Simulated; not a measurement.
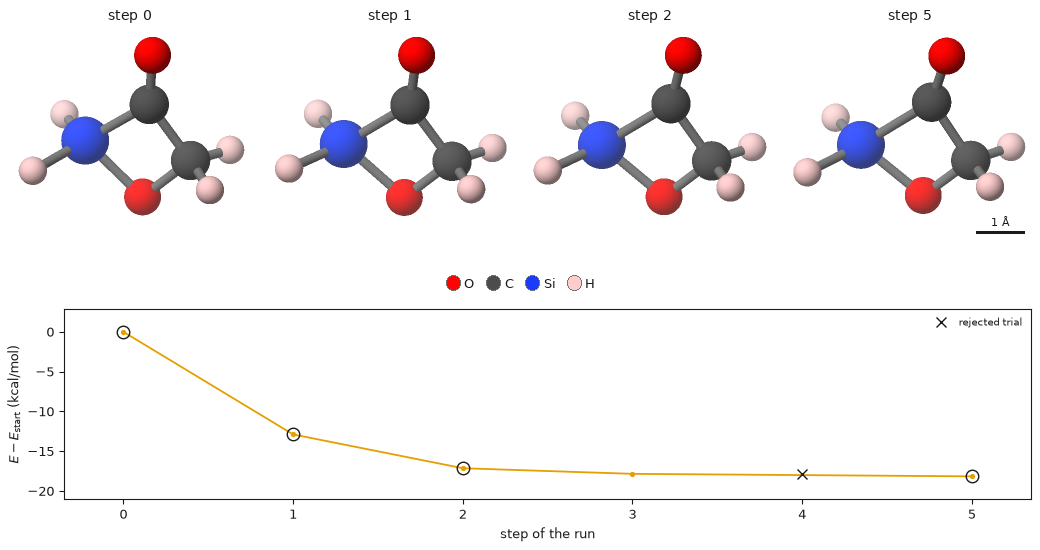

Frames of a relaxation of C$_{2}$H$_{4}$O$_{2}$Si (coarse preliminary run), marked on the history of the run. The picture is a ball-and-stick view, seen at a tilt.

The start comes from a force field.

Method: RKS PBE-D4/def2-SVP. Settings: force threshold 0.03 eV/Å; at most 200 steps.

Describe the path.

Over 4 accepted moves (5 points after the start) the energy falls by 18.2 kcal/mol. The largest force component goes from 4.5 to 0.025 eV/Å. The line search rejected the trial step at point 4 of the run, counted from 0. The largest move after the best rigid fit is that of an O atom, 0.32 Å. By element the largest moves are O 0.32 Å, H 0.21 Å, Si 0.15 Å, C 0.07 Å. Near-neighbour distances that change, for instance: C–Si 1.769 → 1.982 Å, C–O 1.494 → 1.437 Å, H–Si 1.473 → 1.505 Å, H–Si 1.536 → 1.505 Å. Bond angles that change, for instance: O–C–Si 130.2° → 144.6°, O–C–C 140.8° → 130.6°, C–O–Si 91.2° → 98.9°. The run took 12 s on 2 threads of Arm Neoverse V2, with other jobs on the host. From step 0 to 1: an H atom moves most (0.14 Å), energy −12.9 kcal/mol. From step 1 to 2: an O atom moves most (0.15 Å), energy −4.25 kcal/mol. From step 2 to 5: an O atom moves most (0.08 Å), energy −1.02 kcal/mol.

| step | E − E(0), kcal/mol | largest force component, eV/Å | note |
| --- | --- | --- | --- |
| 0 | 0.00 | 4.4979 |  |
| 1 | -12.89 | 1.9521 |  |
| 2 | -17.14 | 1.3417 |  |
| 3 | -17.84 | 0.5374 |  |
| 4 | -17.82 | 0.4646 | rejected |
| 5 | -18.16 | 0.0250 |  |
